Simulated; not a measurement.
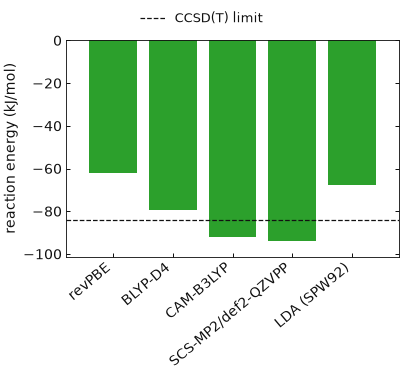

Electronic reaction energy of CH₇AsOSi (CO[AsH][SiH3]) + SiH₂SO (O[Si]S) [singlet] → Si₂H₄SO ([SiH3]O[Si]S) [singlet] + CH₅AsO (CO[AsH2]) (SMILES in brackets) at several levels (functionals in def2-TZVPP unless a basis is named), isolated molecules at PBE0-D4 triple-zeta geometries, minima by their frequencies, no zero-point or thermal terms. The line is frozen-core CCSD(T) at the basis limit (MP2 extrapolated from triple and quadruple zeta, plus CCSD(T) less MP2 in a smaller set). No dispersion term is added to revPBE and CAM-B3LYP. The distance of SCS-MP2/def2-QZVPP to the limit includes basis error.

### Which level comes closest to the line (CCSD(T) limit), and which misses most?

Closest BLYP-D4 (−79.2 kJ/mol), against −84.2 kJ/mol; farthest revPBE (−62.1 kJ/mol).

### Give the values.

```tsv
level	kJ/mol	less CCSD(T) limit
revPBE	−62.1	22.1
BLYP-D4	−79.2	5.0
CAM-B3LYP	−91.9	−7.7
SCS-MP2/def2-QZVPP	−93.7	−9.5
LDA (SPW92)	−67.7	16.5
CCSD(T) limit	−84.2	0.0
```

Caveats: no scalar relativity up to krypton; outer-core shells are correlated without core-valence functions, which makes the correlated values less sure; one conformer of each flexible molecule.
